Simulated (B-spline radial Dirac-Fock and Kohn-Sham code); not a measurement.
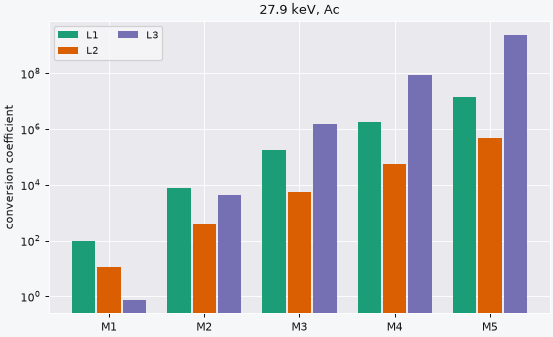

Internal conversion coefficients by shell for magnetic multipoles at a transition energy of 27.9 keV (K and L shells). It refers to actinium (Z = 89). Method: a Dirac–Hartree–Slater potential of the neutral atom, no hole, surface-current nucleus (computed with a B-spline radial code).

Question: What are the L1 : L2 : L3 ratios for M3?

Answer: 0.115 : 0.00375 : 1.
